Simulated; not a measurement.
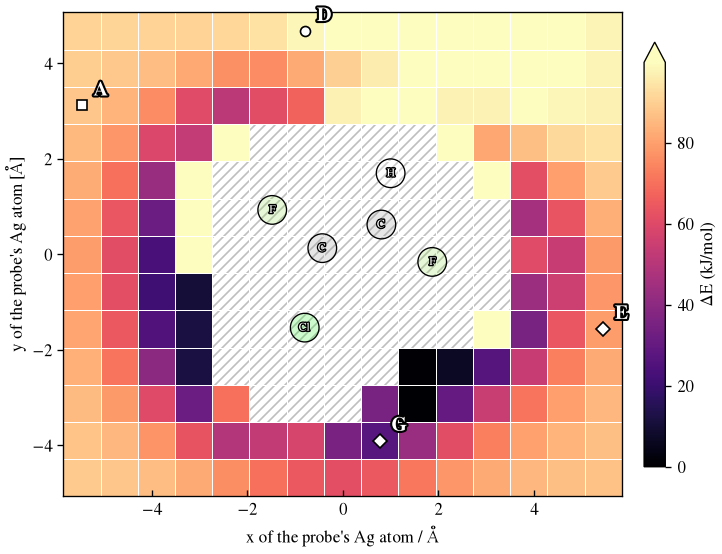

C₂HClF₂ (SMILES FC=C(F)Cl) with the probe Ag+. The probe is moved over the molecule's main plane. The first coordinate is: x of the probe's Ag atom; the second: y of the probe's Ag atom. Nothing is relaxed (molecule and probe rigid). The grid has 15 × 13 points. At 51 points there is no value (left out of the scan, as a rule where atoms come close). All energies are given in kJ/mol relative to the lowest grid point. Energies and slopes of some neighbouring points disagree (a jump in structure or state, or too coarse a mesh). The calculation used RKS PBE0-D4/def2-SVP.

Drawn: one coloured cell a grid point, labelled circles for the molecule's atoms, projected on the plane, one colour for all values above the top of the scale, hatched blanks where no value was computed, lettered points.

### Is G the lowest point of the computed grid?

No. G lies 27 kJ/mol above the lowest grid point, which is at x of the probe's Ag atom = 1.56 Å, y of the probe's Ag atom = −3.12 Å [nearest 1 Cl at 2.84 Å].

### Rank the lettered points by energy, lowest first.

G (27 kJ/mol), E (79 kJ/mol), A (88 kJ/mol), D (98 kJ/mol).

The run behind this (7 atoms in its input) took 22 min of wall time on one thread of Arm Neoverse V2. Command: `dft run input.yaml --threads 1 --pin off --max-ram 2560MiB --backend cpu --events-out ev --progress --plain --runs-dir out`. The host was shared, and the program was a development build.
